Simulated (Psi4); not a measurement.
**Frequency calculation, with input and output: P₂H₄**

The run: frequency calculation of P₂H₄, SMILES PP. Method and program: B3LYP/6-311G**, RKS (Psi4 1.11).

The geometry was optimised with B3LYP/6-311G**.

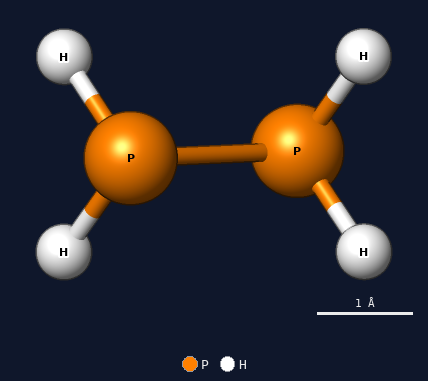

*The input geometry (ball-and-stick view, seen at a tilt).*

Bond lengths as drawn: H–P 1.42 Å and P–P 2.27 Å.

**Input file (run.py)**
```python
import numpy as np
from ase.calculators.psi4 import Psi4
from ase.io import read
from ase.vibrations import Vibrations

a = read('h4p2.xyz')
calc = Psi4(atoms=a, method='b3lyp', basis='6-311G**', memory='1600MB', num_threads=1, charge=0, multiplicity=1, label='calc')
a.calc = calc

vib = Vibrations(a, delta=0.005)
vib.run()
vib.summary()
```

**File h4p2.xyz**
```
6
H4P2
P      0.359413    -1.074745    -0.083784
P     -0.359517     1.075041     0.079597
H     -0.500062    -1.545590     0.949787
H     -0.575513    -1.415893    -1.102704
H      0.505845     1.548449    -0.947886
H      0.569950     1.412846     1.104613
```

Hardware: 1 thread of Intel Xeon (Granite Rapids), 64 GiB of memory available, shared host.

Run as:
```bash
python run.py
```

**Log**
```
gradient() will perform analytic gradient computation.

   => Loading Basis Set <=

    Name: 6-311G**
    Role: ORBITAL
    Keyword: BASIS

         ---------------------------------------------------------
                                   SCF
                              RKS Reference
                        1 Threads,   1525 MiB Core
         ---------------------------------------------------------

  ==> Geometry <==

    Molecular point group: c1
    Full point group: C1

    Geometry (in Angstrom), charge = 0, multiplicity = 1:

       Center              X                  Y                   Z               Mass
    ------------   -----------------  -----------------  -----------------  -----------------
         P            0.359458462310    -1.074881085518    -0.081952985208    30.973761998420
         P           -0.359471537690     1.074904914482     0.081428014792    30.973761998420
         H           -0.500016537690    -1.545726085518     0.951618014792     1.007825032230
         H           -0.575467537690    -1.416029085518    -1.100872985208     1.007825032230
         H            0.505890462310     1.548312914482    -0.946054985208     1.007825032230
         H            0.569995462310     1.412709914482     1.111444014792     1.007825032230

  Running in c1 symmetry.

  Rotational constants: A =      2.14481  B =      0.18726  C =      0.18582 [cm^-1]
  Rotational constants: A =  64299.88138  B =   5613.98986  C =   5570.80273 [MHz]
  Nuclear repulsion =   87.276661048669183

  Charge       = 0
  Multiplicity = 1
  Electrons    = 34
  Nalpha       = 17
  Nbeta        = 17

  ==> Algorithm <==

  SCF Algorithm Type is DF.
  DIIS enabled.
  MOM disabled.
  Fractional occupation disabled.
  Guess Type is SAD.
  Energy threshold   = 1.00e-08
  Density threshold  = 1.00e-08
  Integral threshold = 1.00e-12

  ==> Primary Basis <==

  Basis Set: 6-311G**
    Blend: 6-311G**
    Number of shells: 40
    Number of basis functions: 76
    Number of Cartesian functions: 78
    Spherical Harmonics?: true
    Max angular momentum: 2

  ==> DFT Potential <==

   => LibXC <=

    Version 7.1.2

   => Composite Functional: B3LYP <=

    B3LYP Hyb-GGA Exchange-Correlation Functional

    Deriv               =              1
    GGA                 =           TRUE
    Meta                =          FALSE

    Exchange Hybrid     =           TRUE
    MP2 Hybrid          =          FALSE

   => Exchange Functionals <=

    0.0800   Slater exchange
    0.7200         Becke 88

   => Exact (HF) Exchange <=

    0.2000               HF

   => Correlation Functionals <=

    0.1900   Vosko, Wilk & Nusair (VWN5_RPA)
    0.8100   Lee, Yang & Parr

   => LibXC Density Thresholds  <==

    XC_HYB_GGA_XC_B3LYP:  1.00E-15

   => Molecular Quadrature <=

    Radial Scheme          =       TREUTLER
    Pruning Scheme         =           NONE
    Nuclear Scheme         =       TREUTLER

    Blocking Scheme        =         OCTREE
    BS radius alpha        =              1
    Pruning alpha          =              1
    Radial Points          =             75
    Spherical Points       =            302
    Total Points           =         130719
    Total Blocks           =           1024
    Max Points             =            255
    Max Functions          =             75
    Weights Tolerance      =       1.00E-15

   => Loading Basis Set <=

    Name: (6-311G** AUX)
    Role: JKFIT
    Keyword: DF_BASIS_SCF

  ==> Integral Setup <==

  DFHelper Memory: AOs need 0.017 GiB; user supplied 0.902 GiB.
  SCF_SUBTYPE=INCORE selected. In-core MEM_DF algorithm will be used.
  Using in-core AOs.

  ==> MemDFJK: Density-Fitted J/K Matrices <==

    J tasked:                   Yes
    K tasked:                   Yes
    wK tasked:                   No
    Memory [MiB]:               923
    Algorithm:                 Core
    Schwarz Cutoff:           1E-12
    Mask sparsity (%):       2.5623
    Fitting Condition:        1E-10

   => Auxiliary Basis Set <=

  Basis Set: (6-311G** AUX)
    Blend: CC-PVTZ-JKFIT
    Number of shells: 114
    Number of basis functions: 362
    Number of Cartesian functions: 430
    Spherical Harmonics?: true
    Max angular momentum: 4

  Cached 100.0% of DFT collocation blocks in 0.216 [GiB].

  Minimum eigenvalue in the overlap matrix is 1.2228222937E-02.
  Reciprocal condition number of the overlap matrix is 2.4533401290E-03.
    Using symmetric orthogonalization.

  ==> Pre-Iterations <==

  SCF Guess: Superposition of Atomic Densities via on-the-fly atomic UHF (no occupation information).

   -------------------------
    Irrep   Nso     Nmo
   -------------------------
     A         76      76
   -------------------------
    Total      76      76
   -------------------------

  ==> Iterations <==

                           Total Energy        Delta E     RMS |[F,P]|

   @DF-RKS iter SAD:  -684.77041001173609   -6.84770e+02   0.00000e+00
   @DF-RKS iter   1:  -685.06261706570501   -2.92207e-01   7.45855e-03 DIIS/ADIIS
   @DF-RKS iter   2:  -685.08578342621024   -2.31664e-02   5.63571e-03 DIIS/ADIIS
   @DF-RKS iter   3:  -685.15122809969080   -6.54447e-02   5.91790e-04 DIIS/ADIIS
   @DF-RKS iter   4:  -685.15265980248682   -1.43170e-03   7.04667e-05 DIIS
   @DF-RKS iter   5:  -685.15267840748868   -1.86050e-05   1.22218e-05 DIIS
   @DF-RKS iter   6:  -685.15267897694969   -5.69461e-07   9.01394e-07 DIIS
   @DF-RKS iter   7:  -685.15267897984734   -2.89765e-09   3.52488e-07 DIIS
   @DF-RKS iter   8:  -685.15267898022887   -3.81533e-10   1.42093e-07 DIIS
   @DF-RKS iter   9:  -685.15267898029663   -6.77574e-11   2.90482e-08 DIIS
   @DF-RKS iter  10:  -685.15267898029981   -3.18323e-12   6.17283e-09 DIIS
  Energy and wave function converged.

  ==> Post-Iterations <==

   Electrons on quadrature grid:
      Ntotal   =   34.0000121078 ; deviation = 1.211e-05

    Orbital Energies [Eh]
    ---------------------

    Doubly Occupied:

       1A    -77.060327     2A    -77.060087     3A     -6.557433
       4A     -6.557261     5A     -4.718617     6A     -4.718343
       7A     -4.718214     8A     -4.718035     9A     -4.714353
      10A     -4.714176    11A     -0.689536    12A     -0.596929
      13A     -0.418373    14A     -0.375853    15A     -0.350150
      16A     -0.329486    17A     -0.248466

    Virtual:

      18A     -0.027701    19A      0.002156    20A      0.007106
      21A      0.022428    22A      0.063919    23A      0.122134
      24A      0.134908    25A      0.149085    26A      0.164760
      27A      0.181394    28A      0.211339    29A      0.335727
      30A      0.337439    31A      0.346604    32A      0.394724
      33A      0.539551    34A      0.546037    35A      0.565301
      36A      0.588257    37A      0.596210    38A      0.692034
      39A      0.699069    40A      0.720353    41A      0.738036
      42A      0.858108    43A      0.890335    44A      0.962382
      45A      1.300875    46A      1.305565    47A      1.360147
      48A      1.390178    49A      1.391154    50A      1.393343
      51A      1.413471    52A      1.466240    53A      1.476949
      54A      1.599219    55A      1.630243    56A      1.636728
      57A      1.712028    58A      1.856190    59A      1.941820
      60A      1.989612    61A      2.075151    62A      2.090982
      63A      2.493499    64A      2.536404    65A      2.559369
      66A      2.572192    67A      6.885715    68A      6.925199
      69A     13.784280    70A     13.788207    71A     13.845197
      72A     13.851778    73A     13.870865    74A     13.881061
      75A    163.019333    76A    163.065620

    Final Occupation by Irrep:
              A
    DOCC [    17 ]
    NA   [    17 ]
    NB   [    17 ]

  @DF-RKS Final Energy:  -685.15267898029981

   => Energetics <=

    Nuclear Repulsion Energy =             87.2766610486691832
    One-Electron Energy =               -1120.2370006581625148
    Two-Electron Energy =                 386.4768239662726614
    DFT Exchange-Correlation Energy =     -38.6691633370792331
    Empirical Dispersion Energy =           0.0000000000000000
    VV10 Nonlocal Energy =                  0.0000000000000000
    Total Energy =                       -685.1526789802999247

Computation Completed

Properties will be evaluated at   0.000000,   0.000000,   0.000000 [a0]

Properties computed using the SCF density matrix

 Multipole Moments:

 ------------------------------------------------------------------------------------
     Multipole            Electronic (a.u.)      Nuclear  (a.u.)        Total (a.u.)
 ------------------------------------------------------------------------------------

 L = 1.  Multiply by 2.5417464519 to convert [e a0] to [Debye]
 Dipole X            :         -0.0008074            0.0003888           -0.0004186
 Dipole Y            :          0.0002882           -0.0007085           -0.0004203
 Dipole Z            :         -0.0151006            0.0156082            0.0005076
 Magnitude           :                                                    0.0007807

 ------------------------------------------------------------------------------------

	total time  =          2 seconds =       0.03 minutes

         ------------------------------------------------------------
                                   SCF GRAD
         ------------------------------------------------------------

  ==> Geometry <==

    Molecular point group: c1
    Full point group: C1

    Geometry (in Angstrom), charge = 0, multiplicity = 1:

       Center              X                  Y                   Z               Mass
    ------------   -----------------  -----------------  -----------------  -----------------
         P            0.359458462310    -1.074881085518    -0.081952985208    30.973761998420
         P           -0.359471537690     1.074904914482     0.081428014792    30.973761998420
         H           -0.500016537690    -1.545726085518     0.951618014792     1.007825032230
         H           -0.575467537690    -1.416029085518    -1.100872985208     1.007825032230
         H            0.505890462310     1.548312914482    -0.946054985208     1.007825032230
         H            0.569995462310     1.412709914482     1.111444014792     1.007825032230

  Nuclear repulsion =   87.276661048669183

  ==> Basis Set <==

  Basis Set: 6-311G**
    Blend: 6-311G**
    Number of shells: 40
    Number of basis functions: 76
    Number of Cartesian functions: 78
    Spherical Harmonics?: true
    Max angular momentum: 2

  ==> DFJKGrad: Density-Fitted SCF Gradients <==

    Gradient:                    1
    J tasked:                  Yes
    K tasked:                  Yes
    wK tasked:                  No
    Integrals threads:           1
    Memory [MiB]:             1144
    Schwarz Cutoff:          1E-12
    Fitting Condition:       1E-10

   => Auxiliary Basis Set <=

  Basis Set: (6-311G** AUX)
    Blend: CC-PVTZ-JKFIT
    Number of shells: 114
    Number of basis functions: 362
    Number of Cartesian functions: 430
    Spherical Harmonics?: true
    Max angular momentum: 4

  ==> DFT Potential <==

   => LibXC <=

    Version 7.1.2

   => Composite Functional: B3LYP <=

    B3LYP Hyb-GGA Exchange-Correlation Functional

    Deriv               =              1
    GGA                 =           TRUE
    Meta                =          FALSE

    Exchange Hybrid     =           TRUE
    MP2 Hybrid          =          FALSE

   => Exchange Functionals <=

    0.0800   Slater exchange
    0.7200         Becke 88

   => Exact (HF) Exchange <=

    0.2000               HF

   => Correlation Functionals <=

    0.1900   Vosko, Wilk & Nusair (VWN5_RPA)
    0.8100   Lee, Yang & Parr

   => LibXC Density Thresholds  <==

    XC_HYB_GGA_XC_B3LYP:  1.00E-15

   => Molecular Quadrature <=

    Radial Scheme          =       TREUTLER
    Pruning Scheme         =           NONE
    Nuclear Scheme         =       TREUTLER

    Blocking Scheme        =         OCTREE
    BS radius alpha        =              1
    Pruning alpha          =              1
    Radial Points          =             75
    Spherical Points       =            302
    Total Points           =         130719
    Total Blocks           =           1024
    Max Points             =            255
    Max Functions          =             75
    Weights Tolerance      =       1.00E-15

  -Total Gradient:
     Atom            X                  Y                   Z
    ------   -----------------  -----------------  -----------------
       1       -0.000050042174     0.000090624975    -0.000005062613
       2       -0.000678311814    -0.000337677774    -0.001025863937
       3        0.000005017115    -0.000003050844    -0.000026092182
       4        0.000007883043    -0.000012183045     0.000033895537
       5       -0.000101332601    -0.000028634346    -0.000099728723
       6        0.000816806470     0.000290712715     0.001123103493

	total time  =          1 seconds =       0.02 minutes
```

**Standard output**
```
---------------------
  #    meV     cm^-1
---------------------
  0    2.3i     18.2i
  1    0.8i      6.6i
  2    0.7i      5.7i
  3    0.0i      0.2i
  4    0.0       0.2
  5    0.1       0.4
  6   12.8     103.2
  7   51.5     415.4
  8   77.2     622.3
  9   78.9     636.0
 10  107.4     866.3
 11  112.5     907.2
 12  137.6    1109.4
 13  138.1    1113.6
 14  294.1    2372.0
 15  294.5    2375.5
 16  295.1    2380.2
 17  296.3    2390.1
---------------------
Zero-point energy: 0.948 eV
```

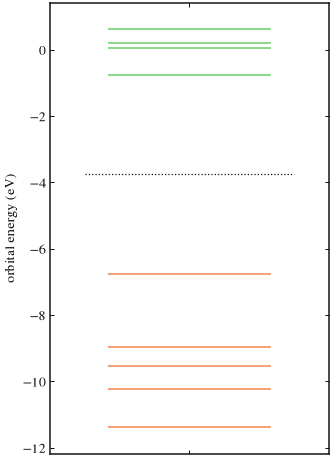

*Orbital energies near the frontier; the dotted line parts filled from empty levels, and levels within 0.02 eV of each other stand side by side.*

Highest filled −6.76 eV, lowest empty −0.75 eV, 6.01 eV apart.

**Key numbers**

- outcome: converged
- total energy: −685.152684 hartree
- basis functions: 76
- HOMO: −6.76 eV
- LUMO: −0.75 eV
- dipole moment: 0.00 D
- wall time: 100 s
- peak memory: 1.1 GiB
